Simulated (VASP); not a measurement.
## Workfunction calculation of VN (part 1 of 2)

System: VN (slab, 6 atoms in the cell).
Method: Kohn-Sham DFT of a periodic cell, PBE, VASP PAW PBE potentials, recommended, no spin polarisation (VASP 6.6.1).

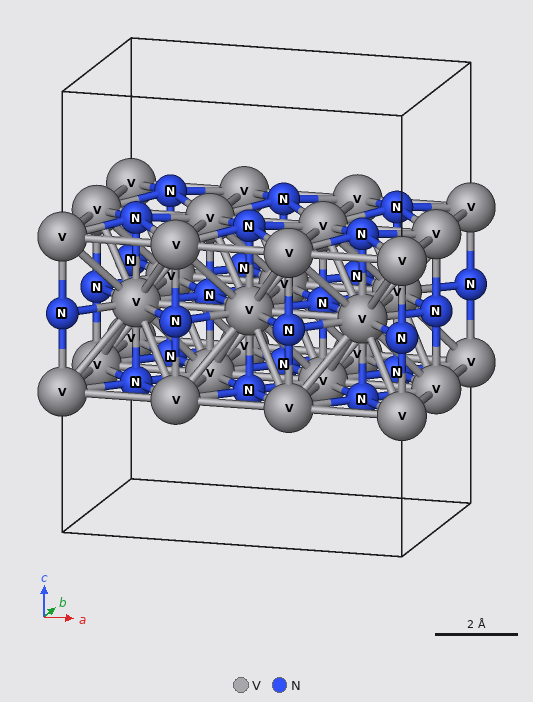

Fig. 1: The input geometry (ball-and-stick view of the 3 × 2 repeat of the cell, with the vacuum cut short, seen slightly off an axis).

### INCAR
```
SYSTEM = VN
  PREC = Accurate
  ENCUT = 240
  EDIFF = 1E-6
  ISMEAR = 1
  SIGMA = 0.1
  LREAL = .False.
  LASPH = .True.
  NELM = 150
  ALGO = Fast
  ISIF = 2
  LWAVE = .False.
  LCHARG = .True.
  LDIPOL = .True.
  IDIPOL = 3
  DIPOL = 0.5 0.5 0.500
  GGA = PE
  LVHAR = .True.
  LVACPOTAV = .True.
  KPAR = 2
```

### KPOINTS
```
regular mesh
0
Gamma
  11 11 1
  0 0 0
```

### POSCAR
```
VN                                      
1.0
    2.9124880100      0.0000000000      0.0000000000
    0.0000000000      2.9124880100      0.0000000000
    0.0000000000      0.0000000000     21.9889459200
  V               N             
     3     3
Selective dynamics
Direct
     0.0000000000000000    0.0000000000000000    0.4063420299999976   F   F   F
     0.5000000000000000    0.5000000000000000    0.4985408764545562   T   T   T
     0.0000000000000000    0.0000000000000000    0.5850190426041870   T   T   T
     0.5000000000000000    0.5000000000000000    0.4063420299999976   F   F   F
     1.0000000000000000    0.0000000000000000    0.4966127390030507   T   T   T
     0.5000000000000000    0.5000000000000000    0.5962318384356297   T   T   T
```

Launch command:
```bash
cat potpaw_PBE.64/V_sv/POTCAR potpaw_PBE.64/N/POTCAR > POTCAR
mpirun -np 2 vasp_std > vasp.out
```

### OSZICAR
```
N       E                     dE             d eps       ncg     rms          rms(c)
DAV:   1     0.371172445670E+03    0.37117E+03   -0.26523E+04  1992   0.888E+02
DAV:   2    -0.382642206602E+02   -0.40944E+03   -0.40430E+03  1680   0.366E+02
DAV:   3    -0.698727507372E+02   -0.31609E+02   -0.31325E+02  1744   0.911E+01
DAV:   4    -0.708538067808E+02   -0.98106E+00   -0.96238E+00  1632   0.139E+01
DAV:   5    -0.708813848936E+02   -0.27578E-01   -0.27336E-01  1632   0.198E+00    0.494E+01
RMM:   6    -0.665061212237E+02    0.43753E+01   -0.16863E+02  1875   0.656E+01    0.263E+01
RMM:   7    -0.820387442783E+02   -0.15533E+02   -0.71308E+01  1640   0.493E+01    0.336E+01
RMM:   8    -0.617944565690E+02    0.20244E+02   -0.41594E+01  1575   0.337E+01    0.211E+01
RMM:   9    -0.622979658018E+02   -0.50351E+00   -0.18632E+01  1597   0.213E+01    0.212E+01
RMM:  10    -0.574487114534E+02    0.48493E+01   -0.71337E+00  1453   0.164E+01    0.995E+00
RMM:  11    -0.570777780428E+02    0.37093E+00   -0.84553E+00  1738   0.130E+01    0.585E+00
RMM:  12    -0.567833690616E+02    0.29441E+00   -0.10396E+00  1636   0.477E+00    0.237E+00
RMM:  13    -0.567883131507E+02   -0.49441E-02   -0.44997E-01  1728   0.202E+00    0.166E+00
RMM:  14    -0.567977767924E+02   -0.94636E-02   -0.41998E-01  1780   0.242E+00    0.138E+00
RMM:  15    -0.567771657255E+02    0.20611E-01   -0.66339E-02  1600   0.124E+00    0.336E-01
RMM:  16    -0.567799809790E+02   -0.28153E-02   -0.38639E-02  1710   0.437E-01    0.294E-01
RMM:  17    -0.567802570947E+02   -0.27612E-03   -0.12094E-02  1719   0.296E-01    0.171E-01
RMM:  18    -0.567815078956E+02   -0.12508E-02   -0.10175E-02  1709   0.217E-01    0.116E-01
RMM:  19    -0.567822359450E+02   -0.72805E-03   -0.46281E-03  1702   0.150E-01    0.129E-01
RMM:  20    -0.567827085607E+02   -0.47262E-03   -0.22209E-03  1687   0.122E-01    0.107E-01
RMM:  21    -0.567831835603E+02   -0.47500E-03   -0.17689E-03  1786   0.109E-01    0.968E-02
RMM:  22    -0.567833156397E+02   -0.13208E-03   -0.99687E-04  1817   0.113E-01    0.181E-02
RMM:  23    -0.567835005315E+02   -0.18489E-03   -0.64987E-04  1621   0.421E-02    0.321E-02
RMM:  24    -0.567836045476E+02   -0.10402E-03   -0.19197E-04  1546   0.332E-02    0.211E-02
RMM:  25    -0.567836758783E+02   -0.71331E-04   -0.14043E-04  1553   0.275E-02    0.934E-03
RMM:  26    -0.567836983110E+02   -0.22433E-04   -0.68530E-05  1315   0.174E-02    0.817E-03
RMM:  27    -0.567837063597E+02   -0.80487E-05   -0.47104E-05  1172   0.862E-03    0.366E-03
RMM:  28    -0.567837103270E+02   -0.39673E-05   -0.18365E-05  1074   0.590E-03    0.236E-03
RMM:  29    -0.567837119360E+02   -0.16090E-05   -0.13640E-05   966   0.412E-03    0.975E-04
RMM:  30    -0.567837127925E+02   -0.85654E-06   -0.50770E-06   675   0.251E-03
   1 F= -.56783713E+02 E0= -.56781895E+02  d E =-.545463E-02
```

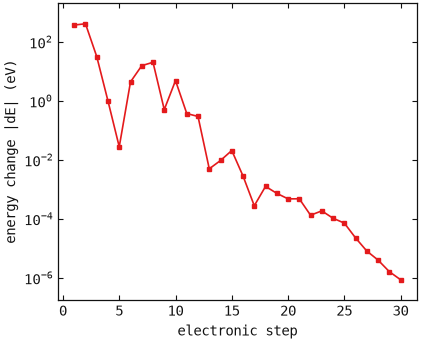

Fig. 2: Convergence of the self-consistent field: energy change |dE| against the electronic step. It takes 30 electronic steps. The density is held fixed in the first few steps, and dE rises again when its update begins.

### Parts of OUTCAR
```
SYSTEM = VN
   PREC = Accurate
   ENCUT = 240
   EDIFF = 1E-6
   ISMEAR = 1
   LREAL = .False.
   LASPH = .True.
   NELM = 150
   ISIF = 2
   GGA = PE

 ion  position               nearest neighbor table
   1  0.000  0.000  0.406-   5 1.98   4 2.06   4 2.06   4 2.06   4 2.06   2 2.89   2 2.89   2 2.89
                             2 2.89
   2  0.500  0.500  0.499-   4 2.03   5 2.06   5 2.06   5 2.06   5 2.06   6 2.15   3 2.80   3 2.80
                             3 2.80   3 2.80   1 2.89   1 2.89   1 2.89   1 2.89
   3  0.000  0.000  0.585-   5 1.94   6 2.07   6 2.07   6 2.07   6 2.07   2 2.80   2 2.80   2 2.80
                             2 2.80
   4  0.500  0.500  0.406-   2 2.03   1 2.06   1 2.06   1 2.06   1 2.06
   5  0.000  0.000  0.497-   3 1.94   1 1.98   2 2.06   2 2.06   2 2.06   2 2.06
   6  0.500  0.500  0.596-   3 2.07   3 2.07   3 2.07   3 2.07   2 2.15

  LATTYP: Found a simple tetragonal cell.
 ALAT       =     2.9124880100
 C/A-ratio  =     7.5498837573

  Lattice vectors:

 A1 = (   2.9124880100,   0.0000000000,   0.0000000000)
 A2 = (   0.0000000000,   2.9124880100,   0.0000000000)
 A3 = (   0.0000000000,   0.0000000000,  21.9889459200)

Analysis of symmetry for initial positions (statically):
=====================================================================
 Subroutine PRICEL returns:
 Original cell was already a primitive cell.

 Routine SETGRP: Setting up the symmetry group for a
 simple tetragonal supercell.

 Subroutine GETGRP returns: Found  8 space group operations
 (whereof  8 operations were pure point group operations)
 out of a pool of 16 trial point group operations.

The static configuration has the point symmetry C_4v.

Analysis of symmetry for dynamics (positions and initial velocities):
=====================================================================
 Subroutine PRICEL returns:
 Original cell was already a primitive cell.

 Routine SETGRP: Setting up the symmetry group for a
 simple tetragonal supercell.

 Subroutine GETGRP returns: Found  8 space group operations
 (whereof  8 operations were pure point group operations)
 out of a pool of 16 trial point group operations.

The dynamic configuration has the point symmetry C_4v.

Analysis of constrained symmetry for selective dynamics:
=====================================================================
 Subroutine PRICEL returns:
 Original cell was already a primitive cell.

 Routine SETGRP: Setting up the symmetry group for a
 simple tetragonal supercell.

 Subroutine GETGRP returns: Found  8 space group operations
 (whereof  8 operations were pure point group operations)
 out of a pool of 16 trial point group operations.

The constrained configuration has the point symmetry C_4v.

 Subroutine INISYM returns: Found  8 space group operations
 (whereof  8 operations are pure point group operations),
 and found     1 'primitive' translations

----------------------------------------------------------------------------------------

                                     Primitive cell

  volume of cell :     186.5231

  direct lattice vectors                    reciprocal lattice vectors
     2.912488010  0.000000000  0.000000000     0.343349053  0.000000000  0.000000000
     0.000000000  2.912488010  0.000000000     0.000000000  0.343349053  0.000000000
     0.000000000  0.000000000 21.988945920     0.000000000  0.000000000  0.045477396

  length of vectors
     2.912488010  2.912488010 21.988945920     0.343349053  0.343349053  0.045477396

  position of ions in fractional coordinates (direct lattice)
     0.000000000  0.000000000  0.406342030
     0.500000000  0.500000000  0.498540876
     0.000000000  0.000000000  0.585019043
     0.500000000  0.500000000  0.406342030
     0.000000000  0.000000000  0.496612739
     0.500000000  0.500000000  0.596231838

  ion indices of the primitive-cell ions
   primitive index   ion index
                 1           1
                 2           2
                 3           3
                 4           4
                 5           5
                 6           6

----------------------------------------------------------------------------------------

 KPOINTS: regular mesh

Automatic generation of k-mesh.
 Grid dimensions read from file:
 generate k-points for:   11   11    1

 Generating k-lattice:

  Cartesian coordinates                     Fractional coordinates (reciprocal lattice)
     0.031213550  0.000000000  0.000000000     0.090909091  0.000000000  0.000000000
     0.000000000  0.031213550  0.000000000     0.000000000  0.090909091  0.000000000
     0.000000000  0.000000000  0.045477396     0.000000000  0.000000000  1.000000000

  Length of vectors
     0.031213550  0.031213550  0.045477396

  Shift w.r.t. Gamma in fractional coordinates (k-lattice)
     0.000000000  0.000000000  0.000000000

 Subroutine IBZKPT returns following result:
 ===========================================

 Found     21 irreducible k-points:

 Following reciprocal coordinates:
            Coordinates               Weight
  0.000000  0.000000  0.000000      1.000000
  0.090909  0.000000  0.000000      4.000000
  0.181818  0.000000  0.000000      4.000000
  0.272727  0.000000  0.000000      4.000000
  0.363636  0.000000  0.000000      4.000000
  0.454545  0.000000  0.000000      4.000000
  0.090909  0.090909  0.000000      4.000000
  0.181818  0.090909  0.000000      8.000000
  0.272727  0.090909  0.000000      8.000000
  0.363636  0.090909  0.000000      8.000000
  0.454545  0.090909  0.000000      8.000000
  0.181818  0.181818  0.000000      4.000000
  0.272727  0.181818  0.000000      8.000000
  0.363636  0.181818  0.000000      8.000000
  0.454545  0.181818  0.000000      8.000000
  0.272727  0.272727  0.000000      4.000000
  0.363636  0.272727  0.000000      8.000000
  0.454545  0.272727  0.000000      8.000000
  0.363636  0.363636  0.000000      4.000000
  0.454545  0.363636  0.000000      8.000000
  0.454545  0.454545  0.000000      4.000000
   k-points           NKPTS =     21   k-points in BZ     NKDIM =     21   number of bands    NBANDS=     32
   number of dos      NEDOS =    301   number of ions     NIONS =      6
   total plane-waves  NPLWV =  28672
   dimension x,y,z NGX =    16 NGY =   16 NGZ =  112
   dimension x,y,z NGXF=    32 NGYF=   32 NGZF=  224
   ions per type =               3   3
   NGX,Y,Z   is equivalent  to a cutoff of   9.13,  9.13,  8.47 a.u.
   NGXF,Y,Z  is equivalent  to a cutoff of  18.27, 18.27, 16.94 a.u.
 SYSTEM =  VN
   PREC   = accura    normal or accurate (medium, high low for compatibility)
   ISTART =      0    job   : 0-new  1-cont  2-samecut
   ICHARG =      2    charge: 1-file 2-atom 10-const
   ISPIN  =      1    spin polarized calculation?
   LNONCOLLINEAR =      F non collinear calculations
   LSORBIT =      F    spin-orbit coupling
   LASPH  =      T    aspherical Exc in radial PAW
   ENCUT  =  240.0 eV  17.64 Ry    4.20 a.u.   3.68  3.68 27.78*2*pi/ulx,y,z
   NELM   =    150;   NELMIN=  2; NELMDL= -5     # of ELM steps
   EDIFF  = 0.1E-05   stopping-criterion for ELM
   LREAL  =      F    real-space projection
   EDIFFG = 0.1E-04   stopping-criterion for IOM
   NSW    =      0    number of steps for IOM
   IBRION =     -1    ionic relax: 0-MD 1-quasi-New 2-CG
   NFREE  =      0    steps in history (QN), initial steepest desc. (CG)
   ISIF   =      2    stress and relaxation
   ISYM   =      2    0-nonsym 1-usesym 2-fastsym
   POTIM  = 0.5000    time-step for ionic-motion
   TEBEG  =    0.0;   TEEND  =   0.0 temperature during run
   PSTRESS=    0.0 pullay stress
   NELECT =      54.0000    total number of electrons
   NUPDOWN=      -1.0000    fix difference up-down
   EMIN   =  10.00;   EMAX   =-10.00  energy-range for DOS
   EFERMI =   0.00;   METHOD = LEGACY
   ISMEAR =     1;   SIGMA  =   0.10  broadening in eV -4-tet -1-fermi 0-gaus
   EFERMI_NEDOS =   21; number of points for ismear=-14 and -15
   IALGO  =     68    algorithm
   IMIX   =      4    mixing-type and parameters
     AMIX     =   0.40;   BMIX     =  1.00
     AMIX_MAG =   1.60;   BMIX_MAG =  1.00
  volume/ion in A,a.u.               =      31.09       209.79
  Fermi-wavevector in a.u.,A,eV,Ry     =   1.083000  2.046574 15.958128  1.172889
  Thomas-Fermi vector in A             =   2.219055
   LORBIT       =      0    0 simple, 1 ext, 2 COOP (PROOUT), +10 PAW based schemes
   GGA     = PE    functional components
   LHFCALC =     F    Hartree Fock is set to
   AEXX    =    0.0000 exact exchange contribution
   IVDW    =     0    specifies the selected vdW correction
   LEPSILON=     F    determine dielectric tensor
   LRPA    =     F    only Hartree local field effects (RPA)
 non-spin polarized calculation
 RMM-DIIS sequential band-by-band and
 Methfessel and Paxton  Order N= 1 SIGMA  =   0.10
  energy-cutoff  :      240.00
  volume of cell :      186.52
 maximum number of plane-waves:      1611
 NGX is ok and might be reduce to    16
   NGX =  7   NGY =  7   NGZ = 55

 dipolmoment           0.000000      0.000000     -0.073779 electrons x Angstroem

 number of electron      53.9999949 magnetization
```

Time and hardware: the VASP run behind this took 20 s on 2 MPI ranks of Intel Xeon 6975P-C (Granite Rapids). The host was shared with other jobs.
